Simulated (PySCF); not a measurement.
System: C₇H₉N (benzylamine), SMILES NCc1ccccc1.

Vertical TDDFT excitations, PBE0/def2-SVPD in PySCF 2.14.0, at a GFN2-xTB geometry (no frequency check), gas phase.

> What does its absorption spectrum look like?

The lowest singlet lies at 5.29 eV (234 nm, f = 0.004); the brightest of the first 6 is S2 at 5.53 eV (224 nm), f = 0.095, mainly HOMO → LUMO+1 (90 %). No singlet lies below 3.1 eV (beyond 400 nm), so at this level no vertical transition falls in the visible.


```tsv
state	E (eV)	λ (nm)	f	main character
S1	5.29	234	0.004	HOMO → LUMO (76 %)
S2	5.53	224	0.095	HOMO → LUMO+1 (90 %)
S3	5.85	212	0.004	HOMO−2 → LUMO (58 %)
S4	6.25	198	0.004	HOMO−2 → LUMO+1 (48 %)
S5	6.35	195	0.019	HOMO → LUMO+2 (78 %)
S6	6.99	177	0.016	HOMO → LUMO+3 (46 %)
```

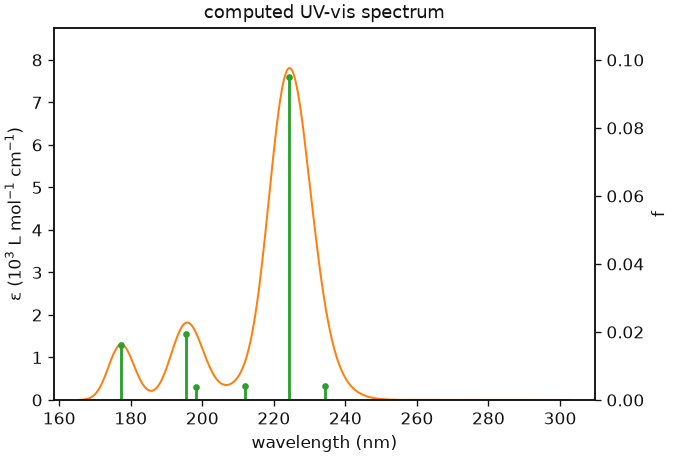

The lowest 6 singlet states are shown; each is broadened by a Gaussian of 1/e half-width 0.20 eV. Sticks give oscillator strengths (right axis).

Note: states above the negative HOMO energy depend on the basis; the tight-binding geometry is rougher than a DFT one and adds to the error; one conformer of a flexible molecule; core orbitals are frozen in the response.

The TDDFT PBE0/def2-SVPD run behind this (17 atoms in its input) needed 78 s on one thread of Intel Xeon Platinum 8488C, with a peak memory of 0.96 GiB. The host was shared, so the time is rough.
